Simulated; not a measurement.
# 1T-MnSSe bilayer, like faces together: dipole of the cell against applied field, fitted and tested on a withheld row

System: 1T-MnSSe bilayer, like faces together, 2 Se, 2 Mn and 2 S in the cell. Cell as run: a = 3.332, b = 3.332, c = 26.342 Å, angles 90.0, 90.0, 120.0°, 6 atoms. From the study “1T-MnSSe bilayer (like faces together) in a perpendicular field”.

Method: plane-wave DFT, PBE-D4, built-in PAW; response to a field along the normal, atoms held. The program's warnings: dispersion switch in reach and xc potential rough in thin density. There is no gap over 0.03 eV, with or without the field. For an open d or f shell that can be the fault of a semilocal functional without a Hubbard term. Spin-orbit coupling is left out.

Computed values, one withheld:

```csv
applied field (V/Å),dipole of the cell (e·Å)
-0.3,-0.1690
-0.1,?
0,0.0005
0.1,0.0569
0.5,0.2829
```

Q: Fit the rows given and predict the dipole of the cell at applied field = -0.1 V/Å.

**Law.** In a weak field the induced dipole is proportional to the field, so the points should lie on a straight line whose intercept is the permanent dipole. In symbols, p = c0 + c1 F, with dipole of the cell in e·Å.

**Fit.** Least squares on 4 rows: the means are 0.075 for F and 0.042825 for the value; the sums about the means are Sxx = 0.3275 and Sxy = 0.184993. So c1 = Sxy/Sxx = 0.564863 and c0 = 0.042825 − c1 × 0.075 = 4.6031e-4.

```csv
applied field (V/Å),computed,fit,computed − fit
-0.3,-0.1690,-0.16900,0.00000
0,0.0005,0.00046,0.00004
0.1,0.0569,0.05695,-0.00005
0.5,0.2829,0.28289,0.00001
```

The slope, 0.565 e Å²/V, is the response of the cell; times 14.40 eV Å it is a polarisability volume α of 8.13 Å³. Over the cell's area of 9.614 Å², 4πα/A = 10.6 Å, which in a slab model is d (1 − 1/ε).

**Prediction.** At applied field = -0.1 V/Å the law predicts -0.05603 e·Å. The computed value is -0.0560 e·Å, within one unit of its last digit of the prediction. The row lies between fitted rows, so this is an interpolation. The miss is of the size of the rounding of the printed values.

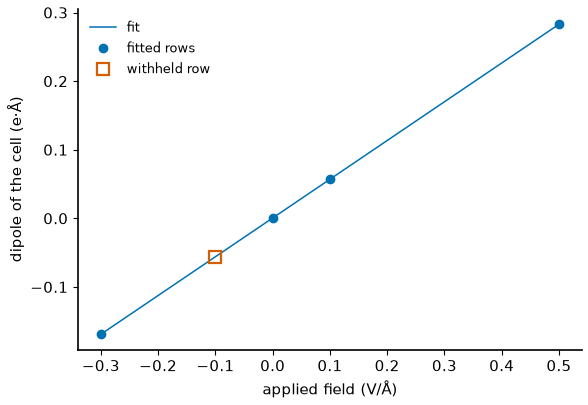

The rows, the fitted law and the withheld row.

Measured cost of this study's runs, whether or not they are used above (PBE-D4, spin-polarised, MnSeS, 6 atoms, k-mesh 18×18×1, cutoff 420 eV), all on 4 threads of Intel Xeon Platinum 8488C (Sapphire Rapids), shared host:

| run | runs | wall time |
| --- | --- | --- |
| SCF, bands and DOS | 2 | 53 s each |
| SCF and bands | 3 | 42 to 43 s each |

[Logs are printed without paths, hosts, clocks, repeated set-up lines and the standing remarks that a program may print on its own settings, such as how far it seeks lower states.]

[Hosts, paths, dates, database ids (printed as entryN), source tags and the programs' standing remarks are cut or masked in the printed files.]

[Maps of the electrostatic potential energy from the program leave out the sawtooth potential of an applied field or a dipole correction, so their vacuum need not be flat; planar profiles and work functions include it.]
